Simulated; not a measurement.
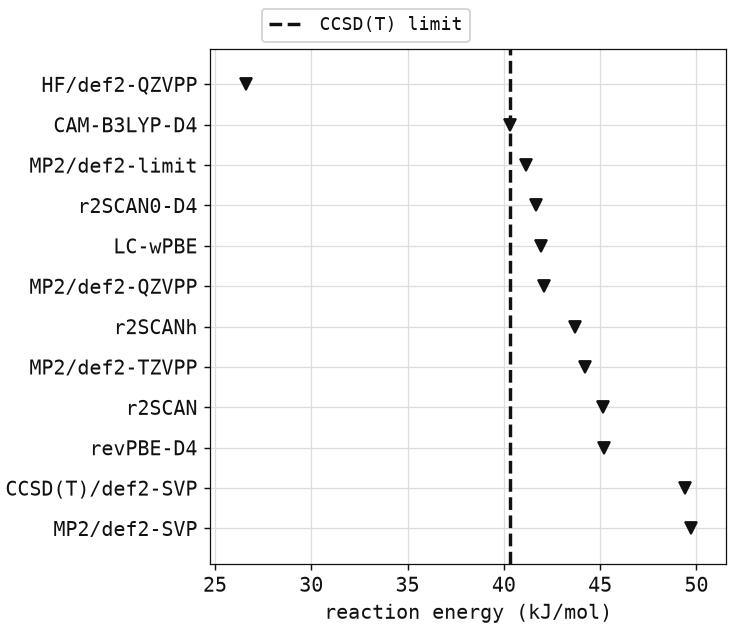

Electronic reaction energy of C₂H₇BO₂ (BC(O)OC) + BH₃O (BO) → CH₆B₂O₂ (BOC(B)O) + CH₄O (CO) (SMILES in brackets) at several levels (functionals in def2-TZVPP unless a basis is named), isolated molecules at PBE0-D4 triple-zeta geometries, minima by their frequencies, no zero-point or thermal terms. The line is frozen-core CCSD(T) at the basis limit (MP2 extrapolated from triple and quadruple zeta, plus CCSD(T) less MP2 in a smaller set). No dispersion term is added to LC-wPBE, r2SCANh and r2SCAN. The distance of MP2/def2-QZVPP, MP2/def2-TZVPP, CCSD(T)/def2-SVP and MP2/def2-SVP to the limit includes basis error.

Which level comes closest to the line (CCSD(T) limit), and which misses most?

Answer. Closest CAM-B3LYP-D4 (40.3 kJ/mol), against 40.3 kJ/mol; farthest HF/def2-QZVPP (26.6 kJ/mol).

Give the values.

Answer.
```
           level  kJ/mol  less CCSD(T) limit
   HF/def2-QZVPP    26.6               −13.7
    CAM-B3LYP-D4    40.3                 0.0
  MP2/def2-limit    41.2                 0.8
      r2SCAN0-D4    41.7                 1.3
         LC-wPBE    41.9                 1.6
  MP2/def2-QZVPP    42.1                 1.8
         r2SCANh    43.7                 3.4
  MP2/def2-TZVPP    44.2                 3.8
          r2SCAN    45.1                 4.8
       revPBE-D4    45.2                 4.8
CCSD(T)/def2-SVP    49.4                 9.0
    MP2/def2-SVP    49.7                 9.4
   CCSD(T) limit    40.3                 0.0
```

Caveats: one conformer of each flexible molecule.
